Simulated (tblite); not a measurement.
# Frequency calculation of C₃H₁₅BN₂Si₂

- system: C₃H₁₅BN₂Si₂, SMILES CC(C)BN([SiH3])[SiH2]N
- method: GFN2-xTB harmonic vibrations, gas phase (tblite 0.8.0)

It belongs to a series of runs on one base structure; here: H on B replaced by iPr.

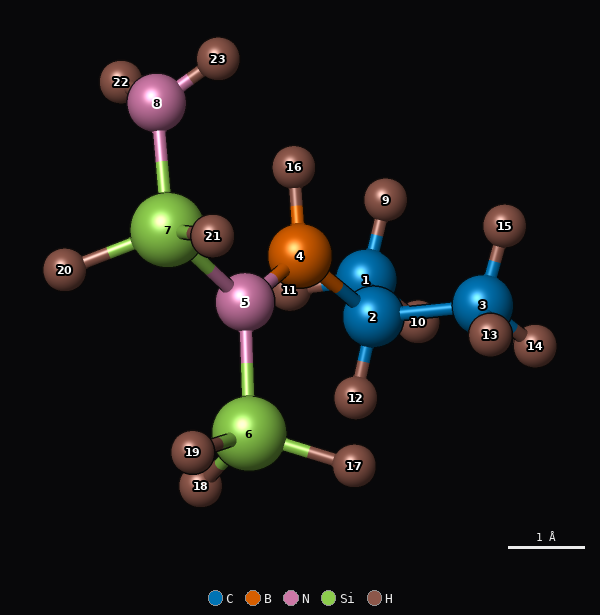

Figure 1. The input geometry (ball-and-stick view, seen at a tilt; atoms are numbered from 1 in the order of the input).

### The input
```
{"job": {"kind": "ir", "xc": "GFN2-xTB", "basis": "xTB"}, "charge": 0, "multiplicity": 1}
C      2.544418     0.674129    -0.790878
C      1.514496    -0.268717    -0.160009
C      2.030794    -0.745566     1.205305
B      0.091798     0.424932     0.039028
N     -1.125163    -0.240679    -0.193117
Si    -1.192731    -1.897821    -0.773068
Si    -2.672195     0.568192     0.091266
N     -2.619141     2.220583     0.558864
H      2.680295     1.557435    -0.169937
H      3.510203     0.180451    -0.899346
H      2.213709     0.999604    -1.775431
H      1.440548    -1.152796    -0.805087
H      1.339144    -1.460186     1.646805
H      3.005586    -1.223293     1.106933
H      2.130044     0.096801     1.887510
H      0.061531     1.533997     0.433663
H     -0.430041    -2.768413     0.123522
H     -0.682292    -1.944800    -2.145649
H     -2.601373    -2.295221    -0.749687
H     -3.397593     0.559143    -1.178096
H     -3.322687    -0.126955     1.201368
H     -2.278029     2.891182    -0.111267
H     -2.246073     2.444984     1.467384
```

The first line tells a small driver script what to run in tblite; the rest is the geometry in Å.

Run on 1 CPU thread, shared host.

Command:
```bash
OMP_NUM_THREADS=1 python <driver script> task.json out
```

### Log
```
mode    cm-1     km/mol
  1      39.3      0.34
  2      54.7      0.01
  3      57.1      0.25
  4     114.9      0.97
  5     134.0      0.42
  6     167.7      3.82
  7     180.2     21.00
  8     208.4      0.42
  9     219.7      1.79
 10     235.8      2.50
 11     245.7      2.53
 12     289.9      1.28
 13     314.1      0.38
 14     353.4      1.29
 15     425.8      6.42
 16     510.1     42.74
 17     558.8    184.41
 18     570.3     94.73
 19     588.5    107.76
 20     649.0     53.17
 21     653.2     21.80
 22     741.3    151.62
 23     748.5    353.75
 24     751.6     69.40
 25     767.2    296.58
 26     796.7    217.07
 27     813.2    334.56
 28     830.2    131.25
 29     845.3     43.47
 30     888.7     28.87
 31     936.1    391.85
 32     941.3     11.84
 33     953.1     16.95
 34     991.0      1.83
 35    1082.9     48.77
 36    1111.3     38.70
 37    1123.5     25.51
 38    1177.7     17.06
 39    1269.5    125.58
 40    1310.7     51.95
 41    1348.4    319.67
 42    1400.2      2.35
 43    1415.4      1.11
 44    1503.0      0.43
 45    1505.6      1.29
 46    1511.3      2.18
 47    1515.6      2.25
 48    1526.1     51.07
 49    2231.1    251.59
 50    2237.9    267.24
 51    2249.0     42.13
 52    2259.4    622.46
 53    2264.7    357.27
 54    2558.1    186.25
 55    2910.5     89.98
 56    2993.6      4.31
 57    2997.9    114.03
 58    3016.4     19.86
 59    3022.2     77.36
 60    3026.9     41.17
 61    3028.1     41.91
 62    3471.3      6.64
 63    3502.8      0.38
```

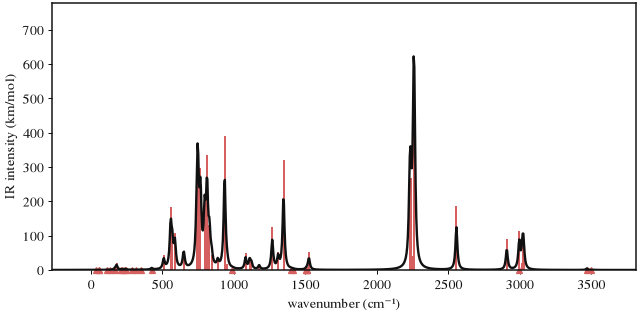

Figure 2. Harmonic infrared spectrum, unscaled: sticks (degenerate modes added up, dark ones marked on the axis) with a Lorentzian envelope of 16 cm⁻¹ full width, scaled to the tallest stick. 63 modes from 39 to 3503 cm⁻¹, none imaginary. The strongest line is at 2259 cm⁻¹ (622 km/mol).

### Key numbers

| quantity | value |
| --- | --- |
| outcome | converged |
| total energy | −672.1930 eV |
| zero-point energy | 111.7150 kcal/mol |
| wall time | 3.6 s |
| peak memory | 0.19 GiB |

Hardware used: one thread of Intel Xeon at 2.5 GHz. The machine was shared with other jobs.
